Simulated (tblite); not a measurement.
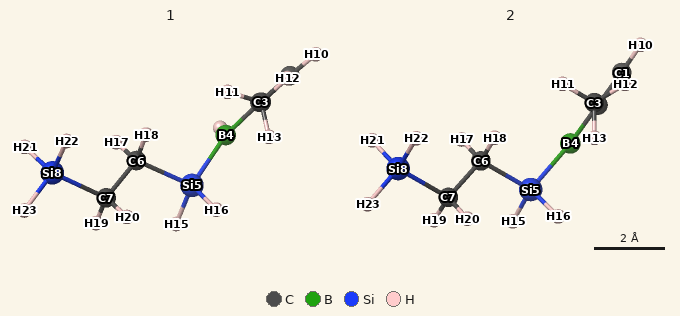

Two geometries of C5H15BSi2, drawn at one scale. One is the start of a relaxation, the other its converged end. The picture is a ball-and-stick view, seen from a free direction.

Level of theory: GFN2-xTB geometry optimisation, gas phase in tblite. 

### Which of the two is the end point?

Structure 1 is the relaxed one. An H atom moves most after the best rigid fit: 0.61 Å. Largest moves by element: H 0.61 Å, B 0.27 Å, C 0.26 Å, Si 0.21 Å. Among the contacts that change: C–Si 1.863 → 1.922 Å, C–H 1.122 → 1.088 Å, B–C 1.583 → 1.551 Å, C–Si 1.882 → 1.901 Å. Bond angles that change, for instance: B–Si–H 109.5° → 117.0°, B–Si–H 108.7° → 116.1°, H–Si–H 109.0° → 103.1°. Among other motions, groups turn about C–C by about 25°, B–Si by about 20°. Over 131 geometry steps the energy falls by 22.4 kJ/mol.

Timing: the GFN2-xTB geometry optimisation behind this (23 atoms in its input) needed 2.1 s of wall time on one thread of Arm Neoverse N1, with a peak memory of 0.18 GiB. The host was shared, so the time is rough.
